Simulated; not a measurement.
# Si5Pb11C4: random occupations of a lattice, part 2 of 4

The task, for Si5Pb11C4: see how the arrangement of the elements on one lattice changes energy, volume and gap.

DFT PBE, scalar-relativistic, plane waves, PAW. The steps go on from the part before.

## 3. More of the same log: elements placed on the diamond lattice with unlike neighbours

Output, continued:

```text
relax step  29: F+E_penalty+E_count = -135140.89427108 eV  Δ(F+E_penalty+E_count) = -4.221e-3 eV  max|allowed force component| = 4.383e-2 eV/Å  Δτ_max = 0.0413 Å  P = -0.009 GPa  Ω = 501.932 Å³  energy of the carried Pulay correction = +5.788e-3 eV  (9 SCF iters, accepted)
relax step  30: F+E_penalty+E_count = -135140.89533687 eV  Δ(F+E_penalty+E_count) = -1.066e-3 eV  max|allowed force component| = 3.496e-2 eV/Å  Δτ_max = 0.0687 Å  P = +0.014 GPa  Ω = 501.668 Å³  energy of the carried Pulay correction = +5.880e-3 eV  (6 SCF iters, dr2 threshold 1.20e-7 eV, accepted)
relax step  31: F+E_penalty+E_count = -135140.99481769 eV  Δ(F+E_penalty+E_count) = -9.948e-2 eV  max|allowed force component| = 3.655e-2 eV/Å  Δτ_max = 0.0000 Å  P = +0.258 GPa  Ω = 501.668 Å³  stress off target by 7.56e-1 GPa  SCF on the basis re-selected at this cell (its energy is not comparable with the rows above)  (6 SCF iters)
relax step  32: F+E_penalty+E_count = -135141.00302495 eV  Δ(F+E_penalty+E_count) = -8.207e-3 eV  max|allowed force component| = 1.429e-1 eV/Å  Δτ_max = 0.1500 Å  P = +0.165 GPa  Ω = 505.286 Å³  energy of the carried Pulay correction = -1.275e-3 eV  (7 SCF iters, dr2 threshold 1.43e-6 eV, accepted)
relax step  33: F+E_penalty+E_count = -135141.01939649 eV  Δ(F+E_penalty+E_count) = -1.637e-2 eV  max|allowed force component| = 9.627e-2 eV/Å  Δτ_max = 0.0627 Å  P = -0.012 GPa  Ω = 506.972 Å³  energy of the carried Pulay correction = -1.896e-3 eV  (5 SCF iters, dr2 threshold 1.28e-6 eV, accepted)
relax step  34: F+E_penalty+E_count = -135141.03031004 eV  Δ(F+E_penalty+E_count) = -1.091e-2 eV  max|allowed force component| = 9.308e-2 eV/Å  Δτ_max = 0.1462 Å  P = -0.002 GPa  Ω = 506.660 Å³  energy of the carried Pulay correction = -1.809e-3 eV  (7 SCF iters, dr2 threshold 5.79e-7 eV, accepted)
relax step  35: F+E_penalty+E_count = -135141.02336049 eV  Δ(F+E_penalty+E_count) = +6.950e-3 eV  max|allowed force component| = 1.549e-1 eV/Å  Δτ_max = 0.1867 Å  P = +0.005 GPa  Ω = 506.976 Å³  energy of the carried Pulay correction = -1.952e-3 eV  (7 SCF iters, dr2 threshold 5.41e-7 eV, rejected (line search))
relax step  36: F+E_penalty+E_count = -135141.04632666 eV  Δ(F+E_penalty+E_count) = -1.602e-2 eV  max|allowed force component| = 3.595e-2 eV/Å  Δτ_max = 0.0934 Å  P = +0.029 GPa  Ω = 506.715 Å³  energy of the carried Pulay correction = -1.843e-3 eV  (8 SCF iters, accepted)
relax step  37: F+E_penalty+E_count = -135141.05383092 eV  Δ(F+E_penalty+E_count) = -7.504e-3 eV  max|allowed force component| = 6.666e-2 eV/Å  Δτ_max = 0.0989 Å  P = +0.010 GPa  Ω = 507.660 Å³  energy of the carried Pulay correction = -2.196e-3 eV  (8 SCF iters, accepted)
relax step  38: F+E_penalty+E_count = -135141.05437289 eV  Δ(F+E_penalty+E_count) = -5.420e-4 eV  max|allowed force component| = 7.080e-2 eV/Å  Δτ_max = 0.0561 Å  P = +0.008 GPa  Ω = 508.766 Å³  energy of the carried Pulay correction = -2.604e-3 eV  (6 SCF iters, dr2 threshold 2.78e-7 eV, accepted)
relax step  39: F+E_penalty+E_count = -135141.05709350 eV  Δ(F+E_penalty+E_count) = -2.721e-3 eV  max|allowed force component| = 3.810e-2 eV/Å  Δτ_max = 0.0369 Å  P = -0.023 GPa  Ω = 509.309 Å³  energy of the carried Pulay correction = -2.802e-3 eV  (6 SCF iters, dr2 threshold 3.13e-7 eV, accepted)
iter 1 solved again at ethr=9.04e-8 eV; its pass at ethr=3.10e-3 eV (dr2=1.72e-4 eV) is discarded
SCF iter   1: F=—  HF=-135141.062755 eV  |F-HF|=—  |Δ(HF+E_count)|=         —  Δρ=9.77e-5  dr2=7.15e-6  ethr=9.04e-8  ⟨swp⟩=3.5  Hψ=3357  notcnv=0
preconditioner: auto → LDOS  [metal: Δε(μ)=0.134 eV  Ē_g=14.108 eV  σ=0.100 eV  W_gap=0.49  n_scr=104 (ndim 8)  ℏωp=22.7 eV  f_vac=0.013  D(μ)=7.44/eV (n_scr^D=38)  β→1.0]
SCF iter   2: F=—  HF=-135141.063009 eV  |F-HF|=—  |Δ(HF+E_count)|=   2.54e-4  Δρ=1.48e-5  dr2=1.36e-6  ethr=3.76e-9  ⟨swp⟩=2.8  Hψ=893  notcnv=0
SCF iter   3: F=—  HF=-135141.063009 eV  |F-HF|=—  |Δ(HF+E_count)|=   1.56e-7  Δρ=6.72e-6  dr2=3.91e-7  ethr=7.16e-10  ⟨swp⟩=3.0  Hψ=944  notcnv=0
SCF iter   4: F=—  HF=-135141.063009 eV  |F-HF|=—  |Δ(HF+E_count)|=   5.56e-8  Δρ=2.05e-6  dr2=2.65e-8  ethr=2.06e-10  ⟨swp⟩=2.0  Hψ=610  notcnv=0
SCF iter   5: F=-135141.063009 eV  HF=-135141.063009 eV  |F-HF|=7.57e-10  |Δ(HF+E_count)|=   6.05e-9  Δρ=3.84e-7  dr2=1.03e-9  ethr=3.79e-12  ⟨swp⟩=8.8  Hψ=1931  notcnv=0
SCF 40 converged in 5 iterations: F = -135141.063009 eV  dr2 = 1.03e-9
relax step  40: F+E_penalty+E_count = -135141.06300852 eV  Δ(F+E_penalty+E_count) = -5.915e-3 eV  max|allowed force component| = 3.805e-2 eV/Å  Δτ_max = 0.0000 Å  P = -0.012 GPa  Ω = 509.309 Å³  stress off target by 3.57e-2 GPa  SCF on the basis re-selected at this cell (its energy is not comparable with the rows above)  (5 SCF iters)
basis re-selected at this cell: Δ(F+E_penalty+E_count) = -5.915e-3 eV, ΔP = +0.011 GPa vs the last step (what re-selecting the basis moved, of the pressure what is left beyond the Pulay correction that the steps carried, after the strain that the cell walked since its last selection, with what the two solves' SCF thresholds leave and, on support functions, any second-order correction that the steps lacked; it is no measure of the basis error at this ecutwfc). This SCF's stress stands 3.57e-2 GPa from its target on what of the cell is left free (relax.cell.stress_tol is 3.00e-1 GPa) and its largest allowed force component is 3.81e-2 eV/Å (relax.f_tol is 4.00e-2 eV/Å): within both
SCF converged after 5 iterations
Free energy (F): -135141.063009 eV
Harris-Foulkes:  -135141.063009 eV  (|F-HF|=7.57e-10)
Internal energy: -135141.025788 eV  (E = F + TS)
E sigma→0 (E₀):  -135141.044398 eV
Entropy (-TS):   -0.037221 eV (-1.861 meV/atom)
Fermi energy:    8.488756 eV
--- Per-component energies (eV) ---
  E_band       = -660.722334
  E_kinetic    = 3716.497578
  E_local      = -13957.912256  (includes V_loc(G=0)·N_el)
  E_nonlocal   = 4086.139902
  E_hartree    = 5569.933946
  E_xc         = -2885.348722
  E_vxc        = -1914.497929  (∫ρ·V_xc dr)
  E_paw        = -117426.762845  (= ΣΔE_a)
  E_vpaw       = -3730.819191  (= ΣTr[D̂ρ^β])
  E_aug_tail   = 0.000594  (compensation charges beyond the density's cutoff)
  E_ewald      = -14243.573985
  E_smearing   = -0.037221  (= −TS)
  E_closure    = 0.000000  (closes the sum)
  Σ components = -135141.063009   (vs F -135141.063009, Δ=0.00e0)
--- Forces (eV/Å), atoms counted from 1 ---
  atom   1  C     -0.01430419     0.00168413    -0.00374896
  atom   2  C     -0.00815454     0.02145425     0.03485435
  atom   3  C      0.00326852    -0.01730742    -0.01700610
  atom   4  C     -0.00401956    -0.00997830     0.02000303
  atom   5  Si     0.00256040    -0.02147612     0.00135932
  atom   6  Si     0.00144937     0.01710666    -0.00120882
  atom   7  Si    -0.02376750     0.00926001     0.00896110
  atom   8  Si     0.02367860    -0.01379704    -0.00843187
  atom   9  Si    -0.00367131    -0.00452221    -0.00849115
  atom  10  Pb     0.00576939     0.00343779     0.00062806
  atom  11  Pb    -0.00695212     0.00764509    -0.00132273
  atom  12  Pb     0.01427897    -0.00540581    -0.03805028
  atom  13  Pb     0.00605059     0.00341315    -0.00570326
  atom  14  Pb    -0.00089537     0.00951463     0.01199927
  atom  15  Pb     0.01124853     0.00659417    -0.01597134
  atom  16  Pb     0.00128220    -0.02465838    -0.00670742
  atom  17  Pb     0.00394147     0.00406270    -0.02260697
  atom  18  Pb     0.00466503     0.01623225     0.01880107
  atom  19  Pb    -0.00604000    -0.00104153     0.00876868
  atom  20  Pb    -0.01038877    -0.00222484     0.02387816
  max |Σ_I F_I| component: 6.81e-6 eV/Å
--- Stress (GPa, compression-positive) ---
       -0.028121       0.016225      -0.000201
        0.016225       0.022211       0.009756
       -0.000201       0.009756      -0.031225
  P = ⅓ Tr σ = -0.0124 GPa (-0.124 kbar)
--- Band table (eV) ---
  k-point 0: bands = ["-8.5646", "-8.5515", "-8.5427", "-8.5216", "-8.5171", "-8.5078", "-8.4968", "-8.4869", "-8.4723", "-8.4666", "-8.4615", "-8.4543", "-8.4438", "-8.4347", "-8.4253", "-8.4149", "-8.4133", "-8.4086", "-8.4013", "-8.3936", "-8.3896", "-8.3829", "-8.3800", "-8.3645", "-8.3614", "-8.3598", "-8.3472", "-8.3387", "-8.3319", "-8.3295", "-8.3175", "-8.3026", "-8.2986", "-8.2920", "-8.2861", "-8.2810", "-8.2682", "-8.2605", "-8.2534", "-8.2432", "-8.2407", "-8.2366", "-8.2215", "-8.2155", "-8.2049", "-8.2028", "-8.1918", "-8.1870", "-8.1822", "-8.1746", "-8.1631", "-8.1525", "-8.1462", "-8.1410", "-8.1134", "-4.4903", "-3.5456", "-3.2241", "-2.7751", "-1.6557", "-1.2309", "-0.6195", "-0.3672", "-0.1954", "0.0729", "0.2623", "0.5078", "0.8344", "0.9760", "1.1940", "1.6194", "2.1156", "2.6883", "3.2655", "4.2635", "4.6506", "4.8018", "4.8980", "5.2280", "5.4659", "5.6459", "5.8344", "6.0609", "6.1629", "6.3716", "6.5178", "6.6445", "6.7973", "7.0704", "7.2482", "7.3267", "7.6465", "8.0420", "8.1664", "8.4821", "8.6188", "8.7604", "8.9801", "9.2456", "9.4153", "9.6273", "10.0120", "10.0990", "10.4023", "10.5490", "10.8560", "11.0799", "11.1041", "11.3294", "11.5942", "11.6513", "11.8389", "12.0393", "12.1426", "12.3505"]
  k-point 1: bands = ["-8.5665", "-8.5608", "-8.5322", "-8.5237", "-8.5103", "-8.5066", "-8.4963", "-8.4877", "-8.4747", "-8.4676", "-8.4590", "-8.4505", "-8.4430", "-8.4346", "-8.4286", "-8.4192", "-8.4124", "-8.4080", "-8.3993", "-8.3942", "-8.3886", "-8.3835", "-8.3812", "-8.3712", "-8.3666", "-8.3563", "-8.3445", "-8.3423", "-8.3332", "-8.3292", "-8.3150", "-8.3032", "-8.2982", "-8.2955", "-8.2821", "-8.2784", "-8.2710", "-8.2597", "-8.2516", "-8.2458", "-8.2401", "-8.2331", "-8.2217", "-8.2145", "-8.2042", "-8.1949", "-8.1934", "-8.1884", "-8.1818", "-8.1742", "-8.1654", "-8.1563", "-8.1463", "-8.1417", "-8.1130", "-4.4853", "-3.5766", "-3.1998", "-2.7748", "-1.6644", "-1.1441", "-0.7568", "-0.3180", "-0.1191", "0.0564", "0.3035", "0.4510", "0.7059", "0.9947", "1.1559", "1.6539", "2.2876", "2.5885", "3.3940", "4.0542", "4.6079", "4.8945", "4.9946", "5.2732", "5.5032", "5.5490", "5.7974", "5.9430", "6.1394", "6.4200", "6.5916", "6.7296", "6.8147", "7.1159", "7.2630", "7.3989", "7.6170", "7.8541", "8.1495", "8.2107", "8.4849", "8.7978", "8.9986", "9.4337", "9.6569", "9.7686", "9.9189", "10.2305", "10.3876", "10.5697", "10.7460", "10.9321", "11.0753", "11.2986", "11.4964", "11.6388", "11.8759", "11.9882", "12.1032", "12.3075"]
  k-point 2: bands = ["-8.5643", "-8.5623", "-8.5318", "-8.5222", "-8.5109", "-8.5041", "-8.4965", "-8.4839", "-8.4730", "-8.4662", "-8.4598", "-8.4530", "-8.4425", "-8.4385", "-8.4286", "-8.4225", "-8.4145", "-8.4100", "-8.4029", "-8.3942", "-8.3895", "-8.3835", "-8.3773", "-8.3723", "-8.3631", "-8.3570", "-8.3454", "-8.3377", "-8.3324", "-8.3290", "-8.3160", "-8.3078", "-8.2983", "-8.2914", "-8.2840", "-8.2810", "-8.2704", "-8.2592", "-8.2542", "-8.2437", "-8.2411", "-8.2350", "-8.2251", "-8.2162", "-8.1983", "-8.1970", "-8.1898", "-8.1870", "-8.1792", "-8.1709", "-8.1659", "-8.1587", "-8.1456", "-8.1424", "-8.1140", "-4.4720", "-3.5378", "-3.2104", "-2.7836", "-1.7787", "-1.3905", "-0.7006", "-0.4871", "-0.0376", "0.2724", "0.3881", "0.6928", "0.8613", "0.9853", "1.1788", "1.6139", "2.4086", "2.6776", "3.2033", "4.0368", "4.5210", "4.6439", "4.9694", "5.1832", "5.3535", "5.5204", "5.7926", "5.9011", "6.0309", "6.1614", "6.4084", "6.4854", "6.7559", "7.0001", "7.3370", "7.4902", "7.7066", "8.0639", "8.2044", "8.3933", "8.8498", "9.0210", "9.1109", "9.3747", "9.5349", "9.9863", "10.1255", "10.3450", "10.4254", "10.6946", "10.8817", "11.0736", "11.1863", "11.3441", "11.5432", "11.7226", "11.8220", "12.0403", "12.1728", "12.2155"]
  k-point 3: bands = ["-8.5671", "-8.5488", "-8.5430", "-8.5188", "-8.5147", "-8.5040", "-8.4944", "-8.4876", "-8.4783", "-8.4658", "-8.4613", "-8.4515", "-8.4434", "-8.4311", "-8.4277", "-8.4225", "-8.4168", "-8.4112", "-8.4012", "-8.3962", "-8.3877", "-8.3794", "-8.3773", "-8.3692", "-8.3636", "-8.3578", "-8.3479", "-8.3413", "-8.3339", "-8.3273", "-8.3151", "-8.3050", "-8.2966", "-8.2916", "-8.2820", "-8.2803", "-8.2696", "-8.2585", "-8.2550", "-8.2475", "-8.2400", "-8.2361", "-8.2248", "-8.2183", "-8.2047", "-8.1969", "-8.1902", "-8.1871", "-8.1786", "-8.1725", "-8.1641", "-8.1527", "-8.1465", "-8.1421", "-8.1145", "-4.4746", "-3.5262", "-3.2145", "-2.7851", "-1.8331", "-1.2230", "-0.9477", "-0.3359", "-0.0299", "0.1732", "0.4750", "0.6668", "0.8825", "1.0943", "1.1524", "1.4598", "2.4588", "2.6254", "3.3994", "3.9438", "4.4611", "4.6797", "4.9388", "5.1236", "5.2572", "5.5544", "5.7573", "5.9851", "6.1219", "6.2684", "6.3441", "6.6442", "6.7855", "6.9044", "7.2945", "7.5113", "7.6387", "7.9594", "8.1290", "8.3102", "8.6928", "8.9630", "9.2556", "9.4616", "9.7160", "9.9035", "10.1603", "10.3316", "10.5979", "10.7771", "10.8875", "11.0696", "11.2195", "11.3827", "11.4907", "11.6288", "11.8089", "11.9438", "12.2596", "12.3160"]
--- Relaxed structure (38 steps of the walk, 35 accepted, 2 SCFs on fresh bases) ---
  F+E_penalty+E_count = -135141.06300852 eV   max|allowed force component| = 3.805e-2 eV/Å   (the final SCF, on the basis selected at the relaxed cell)
  cell:  # Å, volume = 509.3091 Å³
    - [2.693421393467027, 4.31182510865931, 5.885085774265751]
    - [-2.7529422236764365, -2.611761254268459, 5.064814262175031]
    - [8.199915536519967, -6.543820717687179, 1.8428024592577126]
  atoms:
    - { symbol: C, position: [0.8286024197905989, 1.0421567179590807, 0.3831789377223397] }
    - { symbol: C, position: [0.7929429348755658, 0.4741638627792798, 0.5261905655807677] }
    - { symbol: C, position: [0.7945087802035538, 0.5007944461886122, 0.23178201942746968] }
    - { symbol: C, position: [0.9755663399970023, 0.9369476374706077, 0.8361357930009764] }
    - { symbol: Si, position: [0.7485402299854593, 0.022283432048217366, 0.7906180035817799] }
    - { symbol: Si, position: [0.30776220997590925, 0.06292086829090318, 0.2109594122602988] }
    - { symbol: Si, position: [0.8023286418487305, 0.3370477944696903, 0.3786473222663869] }
    - { symbol: Si, position: [0.004987105900280564, 0.484612156610661, 0.5844565038346938] }
    - { symbol: Si, position: [0.7562492494467237, 0.42020608237589374, 0.0745143505289944] }
    - { symbol: Pb, position: [0.22005827230731556, 1.0365449890301766, 0.7267521218764702] }
    - { symbol: Pb, position: [0.014779325528757215, 0.5470576957544817, 0.8550297120687003] }
    - { symbol: Pb, position: [1.0222970996482728, 0.02500717959560428, 0.0454730218457151] }
    - { symbol: Pb, position: [0.31350683469222695, 0.30969452106478834, 0.4408093690601829] }
    - { symbol: Pb, position: [0.4644910514147325, 0.2373553831898449, 0.9784799983739918] }
    - { symbol: Pb, position: [0.6574136064599778, 0.8901012027786754, 0.5411910181226558] }
    - { symbol: Pb, position: [0.5502026577139542, 0.42403438125731957, 0.667303258124597] }
    - { symbol: Pb, position: [0.538564873446371, 0.7339766958600904, 0.9093552956481168] }
    - { symbol: Pb, position: [0.6976724102193331, 0.9003403557854603, 0.21533841160688477] }
    - { symbol: Pb, position: [0.1246986740382326, 0.8664052183679266, 0.4248325027280809] }
    - { symbol: Pb, position: [0.11433182060700398, 0.5168511321226871, 0.1822805532408966] }
```

Wall time 6.6 min (4 threads of Arm Neoverse V2, shared host); peak memory 1.4 GiB.

The steps of the relaxation, one in 2:

```tsv
step	energy from step 1 (eV/cell)	largest force component (eV/Å)	pressure (GPa)	volume (Å³)
1	0.0000	5.4119	8.56	518.79
3	-11.5282	1.7307	0.01	537.30
5	-15.0382	1.1815	-0.16	528.95
7	-16.6602	0.5644	0.42	521.58
9	-17.3156	0.7785	-0.17	524.55
11	-17.7094	0.2035	0.04	516.20
13	-17.9610	0.3803	0.09	509.39
15	-18.1117	0.2677	0.28	507.19
17	-18.1637	0.0994	0.01	509.84
19	-18.1842	0.1138	-0.06	509.88
21	-18.2875	0.2398	-0.14	507.25
23	-18.4449	0.1691	0.01	504.29
25	-18.5071	0.1879	0.12	501.50
27	-18.5435	0.0792	0.01	501.97
29	-18.5477	0.0438	-0.01	501.93
31	-18.6482	0.0365	0.26	501.67
33	-18.6728	0.0963	-0.01	506.97
35x	-18.6768	0.1549	0.01	506.98
37	-18.7072	0.0667	0.01	507.66
39	-18.7105	0.0381	-0.02	509.31
40	-18.7164	0.0381	-0.01	509.31
```

Step 1 is the start. Steps 31, 40 repeat the geometry before on a plane-wave basis chosen anew for that cell, so the energy can jump there without any move; the table keeps such jumps. 3 steps were tried and not accepted (marked x).

| input's cell | before | after | change |
| --- | --- | --- | --- |
| a (Å) | 7.251 | 7.777 | +7.3 % |
| b (Å) | 7.251 | 6.329 | -12.7 % |
| c (Å) | 11.076 | 10.652 | -3.8 % |
| α (°) | 83.74 | 86.73 | +2.99° |
| β (°) | 70.89 | 86.74 | +15.84° |
| γ (°) | 70.53 | 76.93 | +6.40° |
| volume (Å³/atom) | 25.94 | 25.47 | -1.8 % |

Largest move: Pb14, 1.77 Å, apart from the change of the cell.

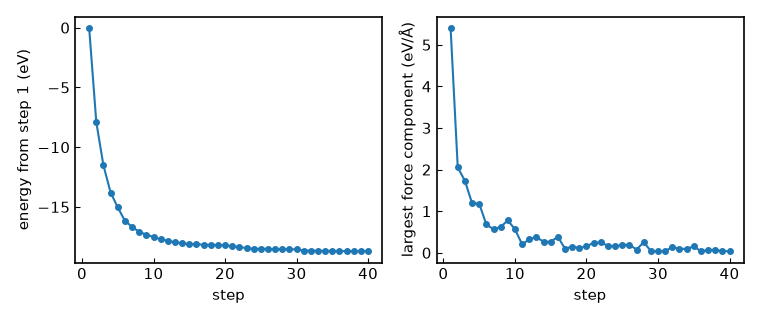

Energy and largest force along the relaxation.

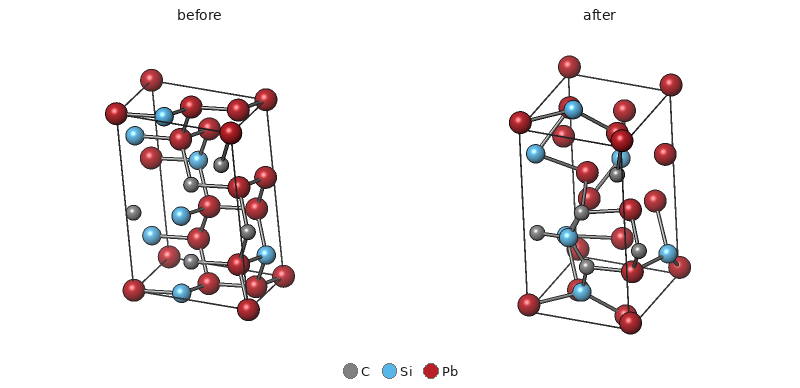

Before and after, at one scale, seen slightly off an axis. One cell is drawn; atoms on the faces stand again on the opposite ones.

[end of part 2 of 4]
